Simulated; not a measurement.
**LaP: single-point calculation**

- system: LaP (Fm-3m, 2 atoms in the cell)
- method: DFT HSE06, scalar-relativistic, plane waves, PAW, no spin polarisation (unnamed code)

It belongs to a series of runs on one base structure; here: volume × 1.040. Figures and captions count atoms from 1; the log counts them from 0 in places.

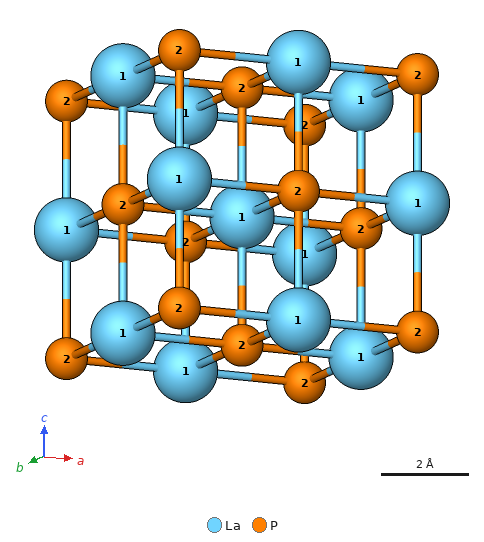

*The structure (ball-and-stick view of the cell 4 times as large as that of the calculation, set on its symmetry axes, seen at an oblique angle; atoms are numbered from 1 in the order of the input).*

Near neighbours in the crystal (not all of them lie inside the picture): La has 6 P at 3.06 Å; P has 6 La at 3.06 Å.

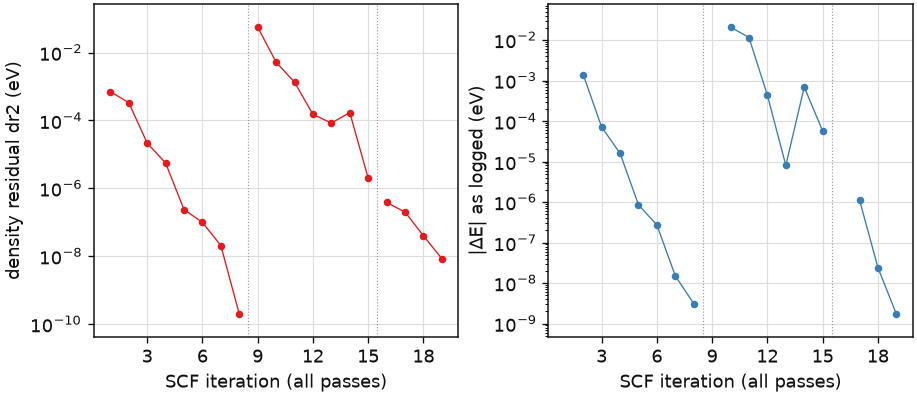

*Convergence of the self-consistent field: density residual dr2 and size of the energy change against the SCF iteration. The run starts with a semilocal functional; after that each stretch between dotted lines is one SCF of the hybrid functional between two exact rebuilds of the exchange operator by the outer loop. Early passes are stopped at a loose threshold.*

The passes take 8, 7 and 4 iterations.

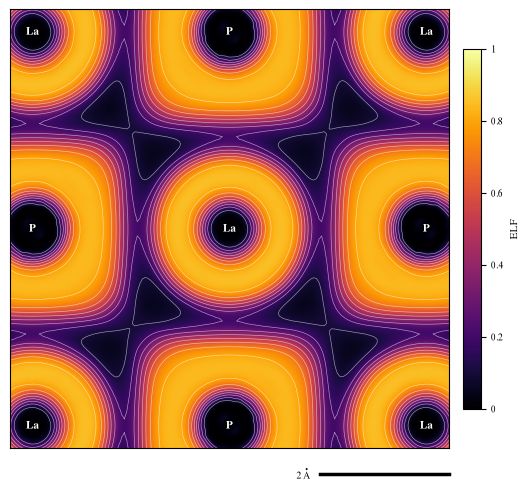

*Electron localisation function on the (010) plane of the conventional cell.*

La–P (3.06 Å): the ELF peaks at about 0.85 in the valence shell of P, 0.9 Å from its nucleus, and drops to about 0.20 between the two atoms. The strong features right at La lie inside the PAW spheres (semicore, d or f shells) and say nothing about bonding. The fields are those of the smooth PAW valence density.

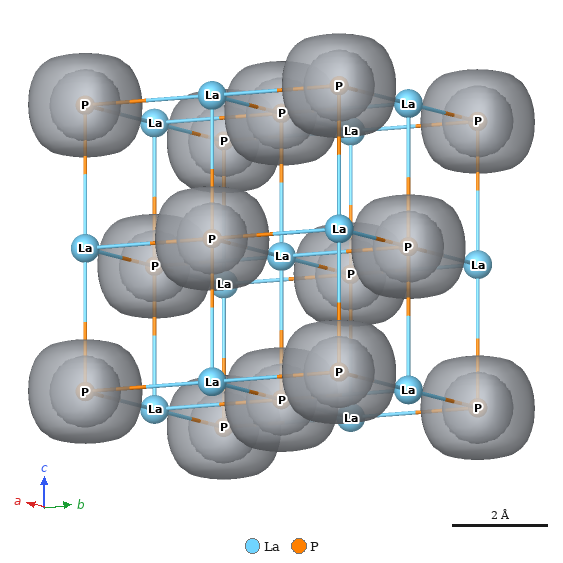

*Isosurface of the ELF at 0.8 (grey), seen at an oblique angle. Only the valence region is drawn (cores and ρ < 0.01 e/Å³ removed). Sticks mark near contacts. The outline is the cell set on symmetry axes.*

Values along the shortest contacts: La–P (3.06 Å): the ELF peaks at about 0.85 in the valence shell of P, 0.9 Å from its nucleus, and drops to about 0.20 between the two atoms.

The input and output of the run follow.

### Input
```yaml
crystal:
  lattice:
    - [0.0, 3.0622652148, 3.0622652148]
    - [3.0622652148, 0.0, 3.0622652148]
    - [3.0622652148, 3.0622652148, 0.0]
  atoms:
    - { symbol: La, position: [0.5, 0.5, 0.5] }
    - { symbol: P, position: [0.0, 0.0, 0.0] }
basis:
  ecutwfc: 420
  ecutrho_ratio: 4
kpoints:
  mp_grid: { grid: [6, 6, 6] }
hamiltonian:
  xc: hse06
scf:
  occupations: { method: gaussian, width: 0.05 }
output:
  forces: true
  stress: true
  eigenvalues: true
  write_density: true
  write_potential: true
  elf: true
  volumetric_format: npy
```

Launched with:
```bash
dft run input.yaml --threads 4 --pin off --max-ram 8192MiB --backend cpu --events-out ev --progress --plain --runs-dir out
```

### Output
```
Warning: output.stress: scf.convergence.dr2_threshold = 1e-7 eV (the SCF's general default) is looser than the 2e-10 eV advised for a printed stress (1e-10 eV for each atom of the cell: 2). What an SCF threshold leaves in a stress goes as its square root, and in the free energy as the threshold itself, and one threshold admits the most on a small cell: of the crystals measured, under no hybrid functional and no lock of the moments, on runs that ended without the residual-converged pass, on stresses that held no estimate of that error, the worst erred by over 100 MPa in a component at 1e-7 eV an atom and by under 5 at 1e-10. Set scf.convergence.dr2_threshold to 2e-10 eV or tighter. The threshold is an SCF's pass mark: one that does not reach it within its budget of iterations ends unconverged, or closes short of it on a stop that the run arms, and scf.convergence.dr2_threshold's page says what that costs each kind of run
Warning: output.stress: scf.exx.energy_threshold = 1e-6 eV is looser than the 2e-8 eV advised for a stress under a hybrid functional (1e-8 eV for each atom of the cell: 2). Every SCF of the exchange loop can meet its threshold on dr2 while the loop round them stops early: no threshold on dr2 bounds what that leaves in the stress. Set scf.exx.energy_threshold to 2e-8 eV or tighter. The threshold is the loop's pass mark: a loop that does not reach it within its budget of cycles ends unconverged, and scf.exx.energy_threshold's page has the law
Engine: dft, aarch64-unknown-linux-gnu
Pseudopotentials: kind: paw
Pseudopotential: La, paw, valence charge 11, recommended cutoff 420 eV (normal), La.paw
Pseudopotential: P, paw, valence charge 5, recommended cutoff 420 eV (normal), P.paw
Functional definition: HSE06
  parameter a = 0.25
  parameter omega = 0.11/bohr
  exchange = pbe_x - a*pbe_x_sr(omega) + a*exact_x_sr(omega)
  correlation = pbe_c
Crystal: 2 atoms, lattice volume = 57.433 Å³
Basis set: ecut = 420 eV, 1139 PW (Γ), exchange–correlation on 60×60×60 points (8 copies of the dense FFT grid, shifted against one another)
Bands: 12, of which v1, the nominal top of the filled ones, is band 8 counted from 1 (7 counted from 0)
Symmetry: 48 space group operations
Space group: Fm-3m (ITA 225), of the structure as read, at distance tolerance 3.9e-5 Å
k-points: 16 of 216
Non-local potential: La, projectors of the file, l = 0: 3, l = 1: 2, l = 2: 2, l = 3: 3
Non-local potential: P, projectors of the file, l = 0: 2, l = 1: 2, l = 2: 2
PAW form: soft (Blöchl's): semilocal exchange-correlation on the pseudo side does not see the compensation charge
PAW frozen core: La, regenerated for the run's functional, and the local potential with it (the file was generated under x = pbe(κ = 0.804, μ = 0.2195149727645171), c = pbe(β = 0.06672455060314922))
PAW frozen core: P, regenerated for the run's functional, and the local potential with it (the file was generated under x = pbe(κ = 0.804, μ = 0.2195149727645171), c = pbe(β = 0.06672455060314922))
PAW one-centre angular grid: La, 590 points (default); XC on 64 Gauss nodes
PAW one-centre angular grid: P, 110 points (default); XC on 64 Gauss nodes
Initial density: superposition of atomic densities (neutral atoms: chi_scale 0, normalization atom), corrected by the library's trained network
Initial wavefunctions: pseudopotential atomic-orbital guess
Functional: x = pbe(κ = 0.804, μ = 0.2195149727645171), c = pbe(β = 0.06672455060314922), warm-up for x = pbe(κ = 0.804, μ = 0.2195149727645171) + 0.25 (exact − pbe) at short range (hse, ω = 0.20786987370883472 Å⁻¹), c = pbe(β = 0.06672455060314922); HSE06 as pw.x's `hse` composes it (authors' and Libxc's form: `xc: wpbeh`)
SCF iter   1: F=—  HF=-7008.934487 eV  |F-HF|=—  |Δ(HF+E_count)|=         —  Δρ=8.95e-4  dr2=7.09e-4  ethr=1.77e-3  ⟨swp⟩=5.8  Hψ=968  notcnv=0
preconditioner: auto → none  [insulator: Δε(μ)=0.058 eV  Ē_g=10.866 eV  σ=0.050 eV  W_gap=0.59  n_scr=14 (ndim 8)  ℏωp=18.3 eV  f_vac=0.000  D(μ)=0.45/eV (n_scr^D=0)]
SCF iter   2: F=—  HF=-7008.935884 eV  |F-HF|=—  |Δ(HF+E_count)|=   1.40e-3  Δρ=5.96e-4  dr2=3.35e-4  ethr=4.43e-6  ⟨swp⟩=5.5  Hψ=766  notcnv=0
iter 3 solved again at ethr=1.14e-7 eV; its pass at ethr=2.09e-6 eV (dr2=1.83e-5 eV) is discarded
SCF iter   3: F=—  HF=-7008.935812 eV  |F-HF|=—  |Δ(HF+E_count)|=   7.13e-5  Δρ=2.27e-4  dr2=2.16e-5  ethr=1.14e-7  ⟨swp⟩=4.5  Hψ=818  notcnv=0
eigensolver tolerance schedule calibrated: the retry pair's looser diagonalisation under-reported the residual by θ = 0.15 (0.12/decade); ethr = c·dr2/N_el runs at the constant in force after the calibration composes with the one it found (an armed cap, an earlier calibration), c = 6.9e-2
SCF iter   4: F=—  HF=-7008.935828 eV  |F-HF|=—  |Δ(HF+E_count)|=   1.60e-5  Δρ=8.38e-5  dr2=5.60e-6  ethr=9.35e-8  ⟨swp⟩=4.7  Hψ=530  notcnv=0
SCF iter   5: F=—  HF=-7008.935827 eV  |F-HF|=—  |Δ(HF+E_count)|=   8.58e-7  Δρ=2.36e-5  dr2=2.37e-7  ethr=2.43e-8  ⟨swp⟩=3.9  Hψ=466  notcnv=0
SCF iter   6: F=—  HF=-7008.935828 eV  |F-HF|=—  |Δ(HF+E_count)|=   2.72e-7  Δρ=1.24e-5  dr2=9.93e-8  ethr=1.03e-9  ⟨swp⟩=5.0  Hψ=465  notcnv=0
SCF iter   7: F=—  HF=-7008.935828 eV  |F-HF|=—  |Δ(HF+E_count)|=   1.51e-8  Δρ=5.16e-6  dr2=2.07e-8  ethr=4.31e-10  ⟨swp⟩=2.7  Hψ=344  notcnv=0
SCF iter   8: F=-7008.935828 eV  HF=-7008.935828 eV  |F-HF|=1.13e-10  |Δ(HF+E_count)|=   3.11e-9  Δρ=5.37e-7  dr2=1.99e-10  ethr=9.00e-11  ⟨swp⟩=4.4  Hψ=502  notcnv=0
SCF 1 converged in 8 iterations: F = -7008.935828 eV  dr2 = 1.99e-10
  greatest PAW one-centre occupation: 0.972 electrons in one spin orbital (limit 2), on the La atom at site 0 (counted from 0), in its partial waves of l = 0
Initial density: handed on by an earlier stage of this run
Initial wavefunctions: those handed on with the density
Functional: x = pbe(κ = 0.804, μ = 0.2195149727645171) + 0.25 (exact − pbe) at short range (hse, ω = 0.20786987370883472 Å⁻¹), c = pbe(β = 0.06672455060314922); HSE06 as pw.x's `hse` composes it (authors' and Libxc's form: `xc: wpbeh`)
Exchange kernel: α = 0.2500, screened, ω = 0.2079 Å⁻¹, Wigner–Seitz truncation, v(0) = 1046.8466 eV·Å³, q-mesh 6×6×6, nearest image of the exchange supercell L = 25.98 Å, pair-density grid 18×18×18, without the augmentation charges, whose exchange is taken in its separable form by FFT convolution over the k-point mesh (sized by the pseudopotential files, 24×24×24 at the most), smooth part of the exact exchange by density-matrix convolution
Frozen-core exchange: fock
iter 1 solved again at ethr=4.73e-5 eV; its pass at ethr=1.00e-1 eV (dr2=1.09e-2 eV) is discarded
SCF iter   1: F=—  HF=-7014.197008 eV  |F-HF|=—  |Δ(HF+E_count)|=         —  Δρ=6.18e-3  dr2=5.62e-2  ethr=4.73e-5  ⟨swp⟩=12.0  Hψ=1419  notcnv=1
eigensolver tolerance schedule calibrated: the retry pair's looser diagonalisation under-reported the residual by θ = 0.79 (0.24/decade); ethr = c·dr2/N_el runs at the constant in force after the calibration composes with the one it found (an armed cap, an earlier calibration), c = 1.8e-2
preconditioner: auto → none  [insulator: Δε(μ)=0.258 eV  Ē_g=13.537 eV  σ=0.050 eV  W_gap=1.00  n_scr=14 (ndim 8)  ℏωp=18.3 eV  f_vac=0.000  D(μ)=0.00/eV (n_scr^D=0)]
SCF iter   2: F=—  HF=-7014.176252 eV  |F-HF|=—  |Δ(HF+E_count)|=   2.08e-2  Δρ=2.40e-3  dr2=5.20e-3  ethr=4.73e-5  ⟨swp⟩=6.9  Hψ=853  notcnv=0  defer=18
SCF iter   3: F=—  HF=-7014.187710 eV  |F-HF|=—  |Δ(HF+E_count)|=   1.15e-2  Δρ=1.32e-3  dr2=1.34e-3  ethr=4.91e-6  ⟨swp⟩=7.1  Hψ=786  notcnv=0  defer=2
SCF iter   4: F=—  HF=-7014.187279 eV  |F-HF|=—  |Δ(HF+E_count)|=   4.31e-4  Δρ=5.86e-4  dr2=1.51e-4  ethr=1.46e-6  ⟨swp⟩=4.7  Hψ=663  notcnv=0
SCF iter   5: F=—  HF=-7014.187271 eV  |F-HF|=—  |Δ(HF+E_count)|=   8.06e-6  Δρ=5.59e-5  dr2=8.40e-5  ethr=1.34e-7  ⟨swp⟩=3.3  Hψ=401  notcnv=0
SCF iter   6: F=—  HF=-7014.187962 eV  |F-HF|=—  |Δ(HF+E_count)|=   6.91e-4  Δρ=3.45e-4  dr2=1.70e-4  ethr=2.59e-9  ⟨swp⟩=9.6  Hψ=1178  notcnv=0  defer=12
SCF iter   7: F=-7014.187905 eV  HF=-7014.187905 eV  |F-HF|=8.20e-8  |Δ(HF+E_count)|=   5.66e-5  Δρ=1.43e-5  dr2=1.99e-6  ethr=2.59e-9  ⟨swp⟩=7.2  Hψ=889  notcnv=0  defer=1
SCF 2 stopped early in 7 iterations: F = -7014.187905 eV  dr2 = 1.99e-6
  greatest PAW one-centre occupation: 0.976 electrons in one spin orbital (limit 2), on the La atom at site 0 (counted from 0), in its partial waves of l = 0
hybrid outer 1: dexx = +1.498e-2 eV, tail = 2.76e-5 eV
Exchange kernel: α = 0.2500, screened, ω = 0.2079 Å⁻¹, Wigner–Seitz truncation, v(0) = 1046.8466 eV·Å³, q-mesh 6×6×6, nearest image of the exchange supercell L = 25.98 Å, pair-density grid 18×18×18, without the augmentation charges, whose exchange is taken in its separable form by FFT convolution over the k-point mesh (sized by the pseudopotential files, 24×24×24 at the most), smooth part of the exact exchange by density-matrix convolution
Frozen-core exchange: fock
SCF iter   1: F=—  HF=-7014.187494 eV  |F-HF|=—  |Δ(HF+E_count)|=         —  Δρ=2.43e-5  dr2=3.84e-7  ethr=8.64e-7  ⟨swp⟩=9.3  Hψ=701  notcnv=0
preconditioner: auto → none  [insulator: Δε(μ)=0.219 eV  Ē_g=13.287 eV  σ=0.050 eV  W_gap=1.00  n_scr=14 (ndim 8)  ℏωp=18.3 eV  f_vac=0.000  D(μ)=0.01/eV (n_scr^D=0)]
SCF iter   2: F=—  HF=-7014.187496 eV  |F-HF|=—  |Δ(HF+E_count)|=   1.13e-6  Δρ=1.81e-5  dr2=2.00e-7  ethr=1.37e-9  ⟨swp⟩=6.3  Hψ=776  notcnv=0  defer=15
SCF iter   3: F=—  HF=-7014.187496 eV  |F-HF|=—  |Δ(HF+E_count)|=   2.41e-8  Δρ=8.43e-6  dr2=4.00e-8  ethr=8.23e-10  ⟨swp⟩=3.9  Hψ=397  notcnv=0  defer=12
SCF iter   4: F=-7014.187496 eV  HF=-7014.187496 eV  |F-HF|=9.63e-10  |Δ(HF+E_count)|=   1.73e-9  Δρ=1.03e-6  dr2=8.45e-9  ethr=1.28e-10  ⟨swp⟩=4.6  Hψ=522  notcnv=0  defer=14
SCF 3 converged in 4 iterations: F = -7014.187496 eV  dr2 = 8.45e-9
  Residual-converged pass: ⟨swp⟩=3.9  Hψ=466  notcnv=0  max |occ|·‖R‖ = 2.4e-6 eV (tolerance 2.4e-6 eV)  dr2=8.87e-9  dr2_onsite=2.43e-11  max |Δocc| = 4.7e-12
hybrid outer 2: dexx = +6.882e-7 eV, tail = 2.30e-8 eV, Δε = 3.52e-3 eV (about 1.27e-4 eV left of the loop's levels)
hybrid SCF converged: 2 outer / 11 inner (+8 warm-up), last move |dexx| = 6.88e-7 eV, tail = 2.30e-8 eV
Stability not checked: this state was not tested for a lower state beside it, because the functional holds exact exchange (a hybrid, or Hartree-Fock), whose exchange loop this test does not read (fock_operator; see scf.lower_state_search)
Free energy (F): -7014.187496 eV
Frozen-core exchange: fock
Harris-Foulkes:  -7014.187496 eV  (|F-HF|=9.63e-10)
Internal energy: -7014.187489 eV  (E = F + TS)
E sigma→0 (E₀):  -7014.187492 eV
Entropy (-TS):   -0.000006 eV (-0.003 meV/atom)
Fermi energy:    8.457487 eV
--- Per-component energies (eV) ---
  E_band       = -68.801385
  E_kinetic    = 259.159641
  E_local      = -406.306307  (includes V_loc(G=0)·N_el)
  E_nonlocal   = 127.373511
  E_hartree    = 124.483513
  E_xc         = -162.779384
  E_vxc        = -167.602209  (∫ρ·V_xc dr)
  E_exx        = -29.737519  (= α·E_x^exact, valence–valence)
  E_paw        = -5998.303191  (= ΣΔE_a)
  E_vpaw       = -70.917799  (= ΣTr[D̂ρ^β])
  E_aug_tail   = 0.000003  (compensation charges beyond the density's cutoff)
  E_ewald      = -927.832038
  E_core_change = -0.245714  (= ΣΔE_core)
  E_smearing   = -0.000006  (= −TS)
  E_closure    = -0.000004  (closes the sum)
  Σ components = -7014.187496   (vs F -7014.187496, Δ=0.00e0)
--- Forces (eV/Å), atoms counted from 1 ---
  atom   1  La     0.00000000    -0.00000000    -0.00000000
  atom   2  P     -0.00000000     0.00000000    -0.00000000
  max |Σ_I F_I| component: 1.05e-29 eV/Å
--- Stress (GPa, compression-positive) ---
       -2.648180      -0.000000       0.000000
       -0.000000      -2.648180      -0.000000
       -0.000000      -0.000000      -2.648180
  P = ⅓ Tr σ = -2.6482 GPa (-26.482 kbar)
--- Band table (eV; the first three rows and the last of 16) ---
  k-point 0: bands = ["-26.3578", "-8.7306", "-8.7306", "-8.7306", "-2.0531", "8.3478", "8.3478", "8.3478", "10.5307", "10.5307", "10.5307", "11.2802"]
  k-point 1: bands = ["-26.3472", "-8.9057", "-8.7406", "-8.7406", "-1.6964", "7.1327", "7.5834", "7.5834", "10.7289", "10.9722", "10.9722", "12.2653"]
  k-point 2: bands = ["-26.3260", "-9.2232", "-8.7605", "-8.7605", "-0.9495", "5.5018", "6.6713", "6.6713", "11.3088", "12.0288", "12.0288", "13.1711"]
  k-point 15: bands = ["-26.3019", "-9.1237", "-8.9826", "-8.9477", "-1.3085", "6.6653", "6.8500", "7.1340", "10.2507", "12.4228", "13.0660", "13.2090"]
```

### Results in brief

- outcome: converged
- space group (tolerance 0.01 Å): Fm-3m (225)
- electrons treated: 16
- free energy: −7014.1875 eV
- Fermi energy: 8.457 eV
- gap on the k-point mesh: 0.22 eV
- pressure: −2.65 GPa
- largest force (length of the vector): under 0.001 eV/Å
- hardware: 4 threads of Arm Neoverse V1, 24 GiB of memory available, shared host
- wall time: 18 s (CPU time 63 s)
- peak memory: 1.6 GiB

### Notes

The program warns: the exchange loop's threshold is looser than advised for the stress; the SCF threshold is looser than advised for the printed stress.
